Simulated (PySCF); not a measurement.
# C4H12O2Si (SMILES CO[Si](C)(C)OC): what the fields show

```xyz
19

C    -2.1744   -1.5545    0.2863
O    -1.6430   -0.2786    0.5100
Si   -0.1947    0.2990    0.0571
C    -0.0041    0.4708   -1.8367
C    -0.0897    1.9869    0.9150
O     0.8929   -0.7887    0.6251
C     2.2880   -0.7485    0.5497
H    -3.0802   -1.6471    0.8863
H    -1.4625   -2.3274    0.5790
H    -2.4257   -1.6852   -0.7691
H     0.9153    0.9826   -2.1069
H     0.0130   -0.5035   -2.3203
H    -0.8249    1.0347   -2.2688
H     0.8383    2.4920    0.6653
H    -0.1293    1.8806    1.9944
H    -0.9057    2.6362    0.6200
H     2.6801    0.1250    1.0757
H     2.6226   -0.7115   -0.4897
H     2.6741   -1.6538    1.0201
```

Geometry: GFN2-xTB.

All numbers below come from PySCF, WP04/pcSseg-1, SCF density, in a chloroform solvent model, non-relativistic.

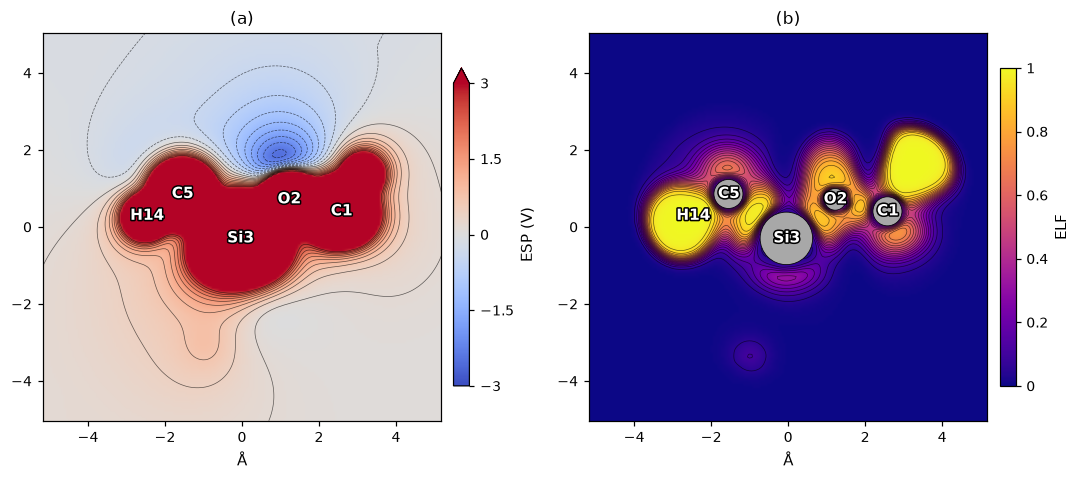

Figure 1. (a) electrostatic potential; (b) ELF on the plane of atoms O2, Si3 and C5. Grey discs cover the atomic cores in the ELF map.

Q: Describe what can be read from this map.

A: The plane passes through C, O, Si and H nuclei. C–O (1.40 Å): the ELF peaks at about 0.90 between the atoms (a shared but strongly polarised pair). Si–O (1.62 Å): the ELF peaks at about 0.85 between the atoms; a polar covalent bond. C–Si (1.90 Å): the ELF peaks at about 1 between the atoms (localised, covalent bonding). C–H (1.09 Å): the ELF climbs to about 1 towards the hydrogen, as it does in any bond to H (a covalent bond by its length). The ELF also peaks beside O2, away from the bonds: lone-pair regions. In this plane, outside the dense part of the molecule, the potential is most negative (−2.5 V) near O2.

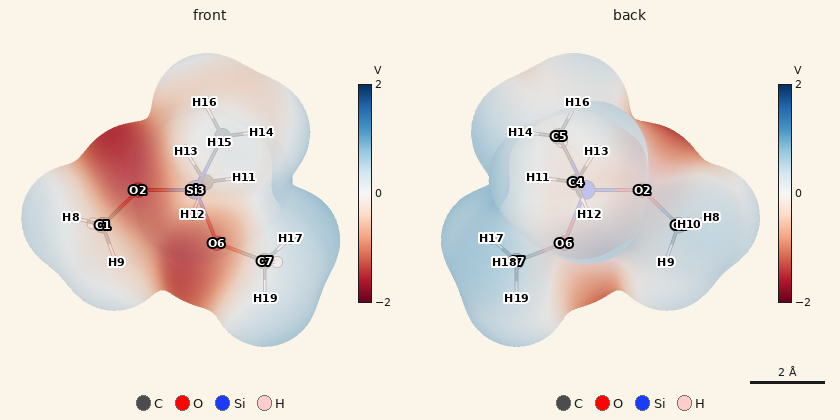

Figure 2. The molecular electrostatic potential painted on the density surface at 0.001 e/bohr³, seen from the front and from behind; the colour scale runs from red (negative) to blue (positive).

Q: Describe the electrostatic potential map.

A: The most negative region (about −1.5 V) lies over O2, the most positive (about +0.9 V) over Si3, C4 and C7. O2 is a likely acceptor of a hydrogen bond.

Q: What dipole moment does the calculation give?

A: Its dipole moment is 1.95 D.

The WP04/pcSseg-1 NMR shielding run behind this (19 atoms in its input) took 39 s on one thread of Arm Neoverse V2, with a peak memory of 1 GiB. The host was shared with other jobs.
